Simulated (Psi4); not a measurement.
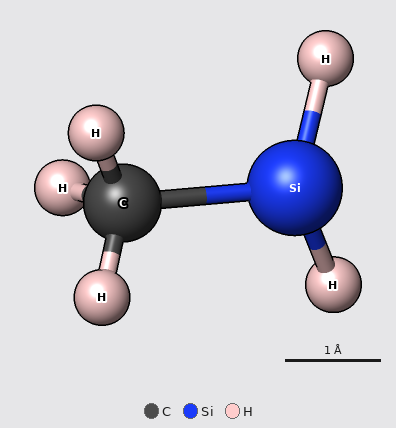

**Figure 1.** The starting structure (ball-and-stick view, seen at a tilt). Bond lengths as drawn: C–H 1.09 Å, C–Si 1.87 Å and H–Si 1.49 Å.

**Geometry relaxation, with input and output: CH₅Si (part 1 of 4)**

- system: CH₅Si, multiplicity 2
- method: CAM-B3LYP/def2-SVPD, UKS (Psi4 1.11)

The geometry comes from this level: PBE0-D4/def2-TZVP.

Input file (calc.dat)
```
memory 1600 MB

molecule mol {
  0 2
  C     -0.122600    -0.803200     0.095200
  Si     0.176200     1.034800     0.314000
  H     -0.204800    -1.054900    -0.966600
  H      0.699200    -1.383300     0.519500
  H     -1.047100    -1.107700     0.589500
  H     -0.951500     1.846400    -0.225700
  H      1.450600     1.468000    -0.326000
  symmetry c1
}

set reference uks

e, wfn = opt('cam-b3lyp/def2-SVPD', return_wfn=True)
```

Run on 1 thread of Intel Xeon (Granite Rapids), 64 GiB of memory available, shared host.

Launch command:
```bash
psi4 -n 1 calc.dat calc.out
```

The program's output
```
Psi4 1.11 release

gradient() will perform analytic gradient computation.

   => Loading Basis Set <=

    Name: DEF2-SVPD
    Role: ORBITAL
    Keyword: BASIS

         ---------------------------------------------------------
                                   SCF
                              UKS Reference
                        1 Threads,   1525 MiB Core
         ---------------------------------------------------------

  ==> Geometry <==

    Molecular point group: c1
    Full point group: C1

    Geometry (in Angstrom), charge = 0, multiplicity = 2:

       Center              X                  Y                   Z               Mass
    ------------   -----------------  -----------------  -----------------  -----------------
         C           -0.198224469615    -1.227022422544    -0.116161320857    12.000000000000
         SI           0.100575530385     0.610977577456     0.102638679143    27.976926534650
         H           -0.280424469615    -1.478722422544    -1.177961320857     1.007825032230
         H            0.623575530385    -1.807122422544     0.308138679143     1.007825032230
         H           -1.122724469615    -1.531522422544     0.378138679143     1.007825032230
         H           -1.027124469615     1.422577577456    -0.437061320857     1.007825032230
         H            1.374975530385     1.044177577456    -0.537361320857     1.007825032230

  Running in c1 symmetry.

  Rotational constants: A =      2.43780  B =      0.39214  C =      0.37297 [cm^-1]
  Rotational constants: A =  73083.40454  B =  11756.09873  C =  11181.40583 [MHz]
  Nuclear repulsion =   55.683077117445883

  Charge       = 0
  Multiplicity = 2
  Electrons    = 25
  Nalpha       = 13
  Nbeta        = 12

  ==> Algorithm <==

  SCF Algorithm Type is DF.
  DIIS enabled.
  MOM disabled.
  Fractional occupation disabled.
  Guess Type is SAD.
  Energy threshold   = 1.00e-08
  Density threshold  = 1.00e-08
  Integral threshold = 1.00e-12

  ==> Primary Basis <==

  Basis Set: DEF2-SVPD
    Blend: DEF2-SVPD
    Number of shells: 38
    Number of basis functions: 84
    Number of Cartesian functions: 88
    Spherical Harmonics?: true
    Max angular momentum: 2

  ==> DFT Potential <==

   => LibXC <=

    Version 7.1.2

   => Composite Functional: CAM-B3LYP <=

    CAM-B3LYP Hyb-GGA Exchange-Correlation Functional

    Deriv               =              1
    GGA                 =           TRUE
    Meta                =          FALSE

    Exchange Hybrid     =           TRUE
    MP2 Hybrid          =          FALSE

   => Exchange Functionals <=

    0.3500         Becke 88 [omega = 0.3300]
    0.4600   Short-range recipe for B88 functional - erf [omega = 0.3300]

   => Exact (HF) Exchange <=

    0.4600            HF,LR [omega = 0.3300]
    0.1900               HF

   => Correlation Functionals <=

    0.1900   Vosko, Wilk & Nusair (VWN5)
    0.8100   Lee, Yang & Parr

   => LibXC Density Thresholds  <==

    XC_HYB_GGA_XC_CAM_B3LYP:  1.00E-14

   => Molecular Quadrature <=

    Radial Scheme          =       TREUTLER
    Pruning Scheme         =           NONE
    Nuclear Scheme         =       TREUTLER

    Blocking Scheme        =         OCTREE
    BS radius alpha        =              1
    Pruning alpha          =              1
    Radial Points          =             75
    Spherical Points       =            302
    Total Points           =         152909
    Total Blocks           =           1201
    Max Points             =            256
    Max Functions          =             84
    Weights Tolerance      =       1.00E-15

   => Loading Basis Set <=

    Name: (DEF2-SVPD AUX)
    Role: JKFIT
    Keyword: DF_BASIS_SCF

  ==> Integral Setup <==

  DFHelper Memory: AOs need 0.048 GiB; user supplied 0.769 GiB.
  SCF_SUBTYPE=INCORE selected. In-core MEM_DF algorithm will be used.
  Using in-core AOs.

  ==> MemDFJK: Density-Fitted J/K Matrices <==

    J tasked:                   Yes
    K tasked:                   Yes
    wK tasked:                  Yes
    Omega:                3.300E-01
    Memory [MiB]:               787
    Algorithm:                 Core
    Schwarz Cutoff:           1E-12
    Mask sparsity (%):       0.0283
    Fitting Condition:        1E-10

   => Auxiliary Basis Set <=

  Basis Set: (DEF2-SVPD AUX)
    Blend: DEF2-UNIVERSAL-JKFIT
    Number of shells: 93
    Number of basis functions: 293
    Number of Cartesian functions: 344
    Spherical Harmonics?: true
    Max angular momentum: 4

  Cached 100.0% of DFT collocation blocks in 0.348 [GiB].

  Minimum eigenvalue in the overlap matrix is 5.1956071739E-04.
  Reciprocal condition number of the overlap matrix is 6.4689995837E-05.
    Using symmetric orthogonalization.

  ==> Pre-Iterations <==

  SCF Guess: Superposition of Atomic Densities via on-the-fly atomic UHF (no occupation information).

   -------------------------
    Irrep   Nso     Nmo
   -------------------------
     A         84      84
   -------------------------
    Total      84      84
   -------------------------

  ==> Iterations <==

                           Total Energy        Delta E     RMS |[F,P]|

   @DF-UKS iter SAD:  -329.86178590807759   -3.29862e+02   0.00000e+00
   @DF-UKS iter   1:  -330.26578492285705   -4.03999e-01   6.20557e-03 DIIS/ADIIS
   @DF-UKS iter   2:  -330.28555237925116   -1.97675e-02   5.57616e-03 DIIS/ADIIS
   @DF-UKS iter   3:  -330.40941230151390   -1.23860e-01   2.89052e-04 DIIS/ADIIS
   @DF-UKS iter   4:  -330.40993458690190   -5.22285e-04   6.64278e-05 DIIS
   @DF-UKS iter   5:  -330.40997687526522   -4.22884e-05   1.98846e-05 DIIS
   @DF-UKS iter   6:  -330.40998110343094   -4.22817e-06   4.98260e-06 DIIS
   @DF-UKS iter   7:  -330.40998155113971   -4.47709e-07   1.41943e-06 DIIS
   @DF-UKS iter   8:  -330.40998159148921   -4.03495e-08   4.01254e-07 DIIS
   @DF-UKS iter   9:  -330.40998159405729   -2.56807e-09   1.28703e-07 DIIS
   @DF-UKS iter  10:  -330.40998159428403   -2.26748e-10   3.45298e-08 DIIS
   @DF-UKS iter  11:  -330.40998159430035   -1.63141e-11   9.68419e-09 DIIS
  Energy and wave function converged.

  ==> Post-Iterations <==

   Electrons on quadrature grid:
      Nalpha   =   12.9999996625 ; deviation = -3.375e-07
      Nbeta    =   12.0000023007 ; deviation = 2.301e-06
      Ntotal   =   25.0000019633 ; deviation = 1.963e-06

   @Spin Contamination Metric:   1.622256098E-03
   @S^2 Expected:                7.500000000E-01
   @S^2 Observed:                7.516222561E-01
   @S   Expected:                5.000000000E-01
   @S   Observed:                5.000000000E-01

    Orbital Energies [Eh]
    ---------------------

    Alpha Occupied:

       1A    -66.188955     2A    -10.253279     3A     -5.357119
       4A     -3.723182     5A     -3.717758     6A     -3.717419
       7A     -0.782288     8A     -0.585658     9A     -0.484410
      10A     -0.482353    11A     -0.401547    12A     -0.396568
      13A     -0.260494

    Alpha Virtual:

      14A      0.042505    15A      0.065576    16A      0.092634
      17A      0.099421    18A      0.122233    19A      0.134716
      20A      0.143311    21A      0.149323    22A      0.153065
      23A      0.189304    24A      0.208148    25A      0.214632
      26A      0.225243    27A      0.240616    28A      0.264677
      29A      0.284225    30A      0.307104    31A      0.324235
      32A      0.328679    33A      0.358873    34A      0.364142
      35A      0.368075    36A      0.382132    37A      0.397356
      38A      0.400893    39A      0.408658    40A      0.412301
      41A      0.437798    42A      0.465777    43A      0.471438
      44A      0.496248    45A      0.510759    46A      0.521219
      47A      0.525328    48A      0.642373    49A      0.683271
      50A      0.714105    51A      0.757302    52A      0.809549
      53A      0.829559    54A      0.834821    55A      0.834937
      56A      0.933692    57A      0.936827    58A      0.972356
      59A      1.026244    60A      1.054677    61A      1.072329
      62A      1.152301    63A      1.183538    64A      1.185167
      65A      1.635105    66A      1.636876    67A      1.710270
      68A      1.735723    69A      1.779986    70A      1.816849
      71A      1.908003    72A      1.951283    73A      1.963037
      74A      2.044406    75A      2.098152    76A      2.115917
      77A      2.167822    78A      2.308903    79A      2.400306
      80A      2.583813    81A      2.594145    82A      2.845316
      83A      3.119273    84A      3.124392

    Beta Occupied:

       1A    -66.185647     2A    -10.252742     3A     -5.352969
       4A     -3.715287     5A     -3.714969     6A     -3.713013
       7A     -0.778512     8A     -0.563607     9A     -0.482874
      10A     -0.475394    11A     -0.394856    12A     -0.390834

    Beta Virtual:

      13A     -0.043340    14A      0.044916    15A      0.067948
      16A      0.103748    17A      0.106191    18A      0.130916
      19A      0.135460    20A      0.146759    21A      0.149389
      22A      0.158668    23A      0.190305    24A      0.209479
      25A      0.219254    26A      0.226133    27A      0.256124
      28A      0.269059    29A      0.287604    30A      0.314694
      31A      0.324993    32A      0.330782    33A      0.362684
      34A      0.364663    35A      0.372503    36A      0.384886
      37A      0.400013    38A      0.405639    39A      0.409380
      40A      0.412324    41A      0.442635    42A      0.469314
      43A      0.475583    44A      0.502851    45A      0.513819
      46A      0.521917    47A      0.526992    48A      0.659084
      49A      0.685901    50A      0.726201    51A      0.774387
      52A      0.818545    53A      0.832669    54A      0.848224
      55A      0.855043    56A      0.937592    57A      0.940823
      58A      0.979162    59A      1.028757    60A      1.056152
      61A      1.074672    62A      1.157374    63A      1.187781
      64A      1.191465    65A      1.636721    66A      1.638328
      67A      1.714047    68A      1.737567    69A      1.785594
      70A      1.822131    71A      1.912203    72A      1.954214
      73A      1.964121    74A      2.047505    75A      2.101743
      76A      2.118130    77A      2.172507    78A      2.315485
      79A      2.402789    80A      2.585111    81A      2.596344
      82A      2.847240    83A      3.121719    84A      3.125074

    Final Occupation by Irrep:
              A
    DOCC [    12 ]
    SOCC [     1 ]
    NA   [    13 ]
    NB   [    12 ]

  @DF-UKS Final Energy:  -330.40998159430035

   => Energetics <=

    Nuclear Repulsion Energy =             55.6830771174458832
    One-Electron Energy =                -565.3901708408629929
    Two-Electron Energy =                 200.2780477399893471
    DFT Exchange-Correlation Energy =     -20.9809356108725993
    Empirical Dispersion Energy =           0.0000000000000000
    VV10 Nonlocal Energy =                  0.0000000000000000
    Total Energy =                       -330.4099815943004046

  UHF NO Occupations:
  HONO-2 :   11  A 1.9999431
  HONO-1 :   12  A 1.9993355
  HONO-0 :   13  A 1.0000000
  LUNO+0 :   14  A 0.0006645
  LUNO+1 :   15  A 0.0000569
  LUNO+2 :   16  A 0.0000505
  LUNO+3 :   17  A 0.0000357

Computation Completed

Properties will be evaluated at   0.000000,   0.000000,   0.000000 [a0]

Properties computed using the SCF density matrix

 Multipole Moments:

 ------------------------------------------------------------------------------------
     Multipole            Electronic (a.u.)      Nuclear  (a.u.)        Total (a.u.)
 ------------------------------------------------------------------------------------

 L = 1.  Multiply by 2.5417464519 to convert [e a0] to [Debye]
 Dipole X            :          0.3494088           -0.4025339           -0.0531250
 Dipole Y            :          1.8630035           -2.1903070           -0.3273035
 Dipole Z            :          1.3315304           -1.3721925           -0.0406621
 Magnitude           :                                                    0.3340708

 ------------------------------------------------------------------------------------

	total time  =          6 seconds =       0.10 minutes

         ------------------------------------------------------------
                                   SCF GRAD
         ------------------------------------------------------------

  ==> Geometry <==

    Molecular point group: c1
    Full point group: C1

    Geometry (in Angstrom), charge = 0, multiplicity = 2:

       Center              X                  Y                   Z               Mass
    ------------   -----------------  -----------------  -----------------  -----------------
         C           -0.198224469615    -1.227022422544    -0.116161320857    12.000000000000
         SI           0.100575530385     0.610977577456     0.102638679143    27.976926534650
         H           -0.280424469615    -1.478722422544    -1.177961320857     1.007825032230
         H            0.623575530385    -1.807122422544     0.308138679143     1.007825032230
         H           -1.122724469615    -1.531522422544     0.378138679143     1.007825032230
         H           -1.027124469615     1.422577577456    -0.437061320857     1.007825032230
         H            1.374975530385     1.044177577456    -0.537361320857     1.007825032230

  Nuclear repulsion =   55.683077117445883

  ==> Basis Set <==

  Basis Set: DEF2-SVPD
    Blend: DEF2-SVPD
    Number of shells: 38
    Number of basis functions: 84
    Number of Cartesian functions: 88
    Spherical Harmonics?: true
    Max angular momentum: 2

  ==> DFJKGrad: Density-Fitted SCF Gradients <==

    Gradient:                    1
    J tasked:                  Yes
    K tasked:                  Yes
    wK tasked:                 Yes
    Omega:               3.300E-01
    Integrals threads:           1
    Memory [MiB]:             1144
    Schwarz Cutoff:          1E-12
    Fitting Condition:       1E-10

   => Auxiliary Basis Set <=

  Basis Set: (DEF2-SVPD AUX)
    Blend: DEF2-UNIVERSAL-JKFIT
    Number of shells: 93
    Number of basis functions: 293
    Number of Cartesian functions: 344
    Spherical Harmonics?: true
    Max angular momentum: 4

   => Molecular Quadrature <=

    Radial Scheme          =       TREUTLER
    Pruning Scheme         =           NONE
    Nuclear Scheme         =       TREUTLER

    Blocking Scheme        =         OCTREE
    BS radius alpha        =              1
    Pruning alpha          =              1
    Radial Points          =             75
    Spherical Points       =            302
    Total Points           =         152909
    Total Blocks           =           1201
    Max Points             =            256
    Max Functions          =             84
    Weights Tolerance      =       1.00E-15

  -Total Gradient:
     Atom            X                  Y                   Z
    ------   -----------------  -----------------  -----------------
       1       -0.000547029193    -0.003078354026    -0.000317180504
       2       -0.000464873166    -0.002916537197    -0.001102589084
       3        0.000404767261     0.001461071514     0.004166323252
       4       -0.003128801160     0.002917590516    -0.001562014569
       5        0.003777977619     0.001843727538    -0.001856578077
       6        0.000385814459    -0.000172159354     0.000313136089
       7       -0.000427690597    -0.000054149722     0.000358342488

	total time  =          2 seconds =       0.03 minutes

    			-----------------------------------------

    			 OPTKING 3.0: for geometry optimizations

    			        with contributions from

    			-----------------------------------------

	                            ===> Fragment 1 <==

	 Z (Atomic Numbers)          Masses                          Geom
	       6.000000            12.000000         -0.37458996 -2.31873633 -0.21951308
	      14.000000            27.976927          0.19006021  1.15458029  0.19395899
	       1.000000             1.007825         -0.52992545 -2.79438039 -2.22602428
	       1.000000             1.007825          1.17838697 -3.41496645  0.58229771
	       1.000000             1.007825         -2.12164176 -2.89415793  0.71457854
	       1.000000             1.007825         -1.94098394  2.68828201 -0.82592620
	       1.000000             1.007825          2.59832718  1.97320965 -1.01546573

	 - Coordinate -           - BOHR/RAD -       - ANG/DEG -
	 R(1,2)           =         3.543123           1.874940
	 R(1,3)           =         2.067959           1.094317
	 R(1,4)           =         2.063094           1.091743
	 R(1,5)           =         2.062966           1.091674
	 R(2,6)           =         2.816692           1.490529
	 R(2,7)           =         2.816489           1.490422
	 B(1,2,6)         =         1.950829         111.774245
	 B(1,2,7)         =         1.950974         111.782578
	 B(2,1,3)         =         1.929088         110.528626
	 B(2,1,4)         =         1.934319         110.828341
	 B(2,1,5)         =         1.934304         110.827474
	 B(3,1,4)         =         1.887488         108.145095
	 B(3,1,5)         =         1.887639         108.153770
	 B(4,1,5)         =         1.889447         108.257338
	 B(6,2,7)         =         1.910462         109.461423
	 D(3,1,2,6)       =         1.075959          61.647920
	 D(3,1,2,7)       =        -1.072400         -61.443973
	 D(4,1,2,6)       =        -3.114854        -178.468009
	 D(4,1,2,7)       =         1.019972          58.440099
	 D(5,1,2,6)       =        -1.016592         -58.246450
	 D(5,1,2,7)       =         3.118234         178.661658
```

Cost: the Psi4 run behind this (7 atoms in its input) needed 20 s (wall time) on one thread of Intel Xeon 6975P-C (Granite Rapids). The machine was shared with other jobs.
